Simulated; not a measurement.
# A bimetallic surface: Pt on Al(100), under the top layer, both faces, part 4 of 4

How do strain and neighbours shift the levels in Pt on Al(100), under the top layer, both faces? Spin–orbit coupling is left out of the bands throughout.

DFT, PBEsol, plane-wave PAW, default files, scalar-relativistic.

So far, work function, upper face (eV): step 2 (the clean face) 4.33; step 3 (relaxing the atoms) 4.80; step 4 (bands by layer) 4.78.

### Step 6. Another try

In this try the input is made faulty on purpose, to show what that does.

This step: DFT, PBEsol, plane-wave PAW, default files, scalar-relativistic; changed: total_charge = 10, scf.max_iter = 60.

input.yaml reads:

```yaml
crystal:
  lattice:
    - [5.713422792, 0.0, 0.0]
    - [0.0, 5.713422792, 0.0]
    - [0.0, 0.0, 22.08]
  atoms:
    - { symbol: Al, position: [0.0, 0.0, 0.6585953394] }
    - { symbol: Al, position: [0.5, 0.0, 0.6585953394] }
    - { symbol: Al, position: [0.0, 0.5, 0.6585953394] }
    - { symbol: Al, position: [0.5, 0.5, 0.6585953394] }
    - { symbol: Pt, position: [0.25, 0.25, 0.5764134223] }
    - { symbol: Pt, position: [0.75, 0.25, 0.5764134223] }
    - { symbol: Pt, position: [0.25, 0.75, 0.5764134223] }
    - { symbol: Pt, position: [0.75, 0.75, 0.5764134223] }
    - { symbol: Al, position: [0.0, 0.0, 0.5] }
    - { symbol: Al, position: [0.5, 0.0, 0.5] }
    - { symbol: Al, position: [0.0, 0.5, 0.5] }
    - { symbol: Al, position: [0.5, 0.5, 0.5] }
    - { symbol: Pt, position: [0.25, 0.25, 0.4235865777] }
    - { symbol: Pt, position: [0.75, 0.25, 0.4235865777] }
    - { symbol: Pt, position: [0.25, 0.75, 0.4235865777] }
    - { symbol: Pt, position: [0.75, 0.75, 0.4235865777] }
    - { symbol: Al, position: [0.0, 0.0, 0.3414046606] }
    - { symbol: Al, position: [0.5, 0.0, 0.3414046606] }
    - { symbol: Al, position: [0.0, 0.5, 0.3414046606] }
    - { symbol: Al, position: [0.5, 0.5, 0.3414046606] }
kpoints:
  mp_grid: { grid: [8, 8, 1] }
scf:
  occupations: { method: fermi_dirac, width: 0.05 }
  n_extra_bands: 19
  max_iter: 60
hamiltonian:
  xc: pbesol
  pseudopotentials: { kind: paw }
output:
  forces: true
  write_potential: true
  volumetric_format: []
  dos:
    projected:
      site_lists:
        layer_1: [3, 2, 1, 0]
        layer_2: [4, 5, 6, 7]
        layer_3: [8, 9, 10, 11]
        other_layers: [12, 13, 14, 15, 16, 17, 18, 19]
    de: 0.05
    e_range: [-30, 12]
    method: { smearing: { sigma: 0.15, scheme: gaussian } }
total_charge: 10
```

Command:

```console
$ dft run input.yaml --threads 4 --pin off --max-ram 14336MiB --backend cpu --events-out ev --progress --plain --runs-dir out
```

Numbers of over 12 decimals in the logs are rounded to 6 here.

What it wrote:

```text
[...]
Crystal: 20 atoms, lattice volume = 720.762 Å³
Basis set: ecut = 420 eV, 14181 PW (Γ), exchange–correlation on 80×80×300 points (8 copies of the dense FFT grid, shifted against one another)
Bands: 104, of which v1, the nominal top of the filled ones, is band 85 counted from 1 (84 counted from 0)
Symmetry: 64 space group operations
[...]
k-points: 15 of 64
[...]
SCF iter   1: F=—  HF=-105829.413424 eV  |F-HF|=—  |Δ(HF+E_count)|=         —  Δρ=1.92e-1  dr2=1.68e3  ethr=1.77e-3  ⟨swp⟩=28.7  Hψ=21513  notcnv=0  defer=93
[...]
SCF iter  18: F=-105313.609316 eV  HF=-105313.609316 eV  |F-HF|=1.77e-8  |Δ(HF+E_count)|=   8.49e-8  Δρ=4.03e-6  dr2=4.93e-8  ethr=5.88e-11  ⟨swp⟩=66.1  Hψ=37269  notcnv=0
SCF 1 converged in 18 iterations: F = -105313.609316 eV  dr2 = 4.93e-8
[...]
SCF converged after 18 iterations
Free energy (F): -105313.609316 eV
[...]
Internal energy: -105313.551131 eV  (E = F + TS)
E sigma→0 (E₀):  -105313.580224 eV
Entropy (-TS):   -0.058185 eV (-2.909 meV/atom)
Fermi energy:    -17.260852 eV
[...]
--- Forces (eV/Å), atoms counted from 1 ---
  atom   1  Al    -0.00000000    -0.00000000     4.85544369
  atom   2  Al     0.00000000    -0.00000000     4.85544369
  atom   3  Al    -0.00000000     0.00000000     4.85544369
  atom   4  Al     0.00000000     0.00000000     4.85544369
  atom   5  Pt    -0.00000000    -0.00000000     1.53388472
  atom   6  Pt     0.00000000    -0.00000000     1.53388472
  atom   7  Pt    -0.00000000    -0.00000000     1.53388472
  atom   8  Pt    -0.00000000    -0.00000000     1.53388472
  atom   9  Al     0.00000000     0.00000000    -0.00000000
  atom  10  Al    -0.00000000    -0.00000000     0.00000000
  atom  11  Al     0.00000000    -0.00000000    -0.00000000
  atom  12  Al    -0.00000000    -0.00000000     0.00000000
  atom  13  Pt     0.00000000    -0.00000000    -1.53388472
  atom  14  Pt     0.00000000    -0.00000000    -1.53388472
  atom  15  Pt     0.00000000    -0.00000000    -1.53388472
  atom  16  Pt     0.00000000    -0.00000000    -1.53388472
  atom  17  Al    -0.00000000    -0.00000000    -4.85544369
  atom  18  Al    -0.00000000     0.00000000    -4.85544369
  atom  19  Al    -0.00000000     0.00000000    -4.85544369
  atom  20  Al    -0.00000000     0.00000000    -4.85544369
  max |Σ_I F_I| component: 5.33e-15 eV/Å
--- Band table (eV; the first three rows and the last of 15) ---
  k-point 0: bands = [... 81 lower, -18.5969, -17.9575, -17.9466, -17.4702, -17.4702, -17.0759, -17.0759, -16.7488, ... 15 higher]
  k-point 1: bands = [... 81 lower, -18.6519, -18.4135, -17.6410, -17.4188, -17.2845, -17.0748, -17.0408, -16.9368, ... 15 higher]
  k-point 2: bands = [... 81 lower, -18.7074, -18.4098, -17.3689, -17.3392, -17.2980, -17.0797, -17.0737, -16.8012, ... 15 higher]
  k-point 14: bands = [... 81 lower, -18.9788, -18.9788, -18.9788, -16.8223, -16.8223, -16.8223, -16.8223, -14.6613, ... 15 higher]
```

It took 81 s on 4 threads of Arm Neoverse V2, shared host; peak memory 2.1 GiB; 5.3 min of CPU time.

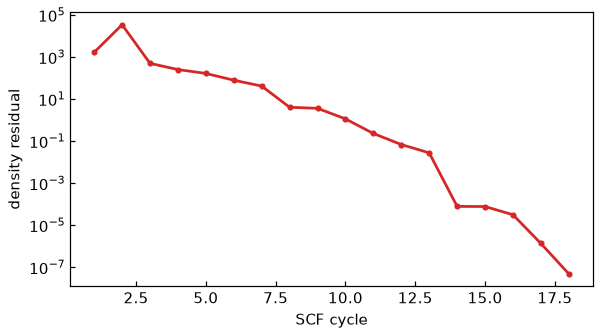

Residual by cycle in this run.

The run finished. A setting was moved off its sound value on purpose, so it serves as a test and not as the result.

The fault put into the input: a charge that the system can't hold (total_charge = 10).

The two runs compared:

```csv
quantity,this run,sound run,difference
free energy (eV),-105313.61,-105373.10,59.5
energy at zero smearing (eV),-105313.58,-105373.04,59.5
smearing term TS (eV),0.058185,0.13194,-0.0738
Fermi energy (eV),-17.261,3.5537,-20.8
gap by band count (eV),-0.71510,-1.2953,0.580
share of occupied states in no projected shell (of the occupied states in the window),0.0142,0.0129,0.00130
DOS at the Fermi level (states/eV/cell),7.3656,15.454,-8.09
"work function, upper face (eV)",57.291,4.7763,52.5
"work function, lower face (eV)",57.291,4.7763,52.5
```

One result that differs is the work function, upper face, 57.3 eV against 4.78 eV.

### Step 7. Results

```
work function                                                   : 4.78 eV
change from the clean face                                      : +0.45 eV
states held at the top                                          : 1.98 eV at M (47 % on each face); 2.96 eV at M (47 % on each face)
Al core shifts among the listed atoms, from the last listed one : -0.71 to +0.00 eV
```

What this shows: The Fermi level of Pt on Al(100), under the top layer, both faces lies 4.78 eV below the vacuum, a change of +0.45 eV from the clean face. 2 levels of weight over 0.3 between −3.0 and 3.0 eV at the labelled points keep to the outer layers (over 36 % in the top region, under 6 % in the middle), as surface states do (in so thin a slab a quantum-well level with a node in the middle can look the same); of these the nearest to the zero is at 1.98 eV (M), an empty state that only inverse or two-photon photoemission would see. Core shifts: Al -0.71 to +0.00 eV. Among the sites run, the most bound Al 2p level is that of Al9 (layer 3), bonded to 8 Pt and 4 Al; the least bound, 0.71 eV shallower, that of Al4 (layer 1), tied with Al3, bonded to 4 Al and 4 Pt. At 21.2 eV the valence spectrum has its highest listed peaks within 10.8 eV at 3.4 eV (Pt 5d), 4.3 eV (Pt 5d) and 5.4 eV (Pt 5d). At 1486.7 eV the valence spectrum has its highest listed peaks within 13 eV at 3.4 eV (Pt 5d), 4.3 eV (Pt 5d) and 5.4 eV (Pt 5d). The shell named is the one with most of the intensity, cross sections included, not always the one with most states there. Spin–orbit coupling is left out, which matters for the heavy atoms here. The slab's own atoms span 7.0 Å, so bulk bands appear as a few quantum-well levels, and states of the two faces can mix.

[Logs are printed without paths, hosts, clocks, repeated set-up lines and the standing remarks that a program may print on its own settings, such as how far it seeks lower states.]

[Hosts, paths, dates, database ids (printed as entryN), source tags and the programs' standing remarks are cut or masked in the printed files.]

[Maps of the electrostatic potential energy from the program leave out the sawtooth potential of an applied field or a dipole correction, so their vacuum need not be flat; work functions include it.]
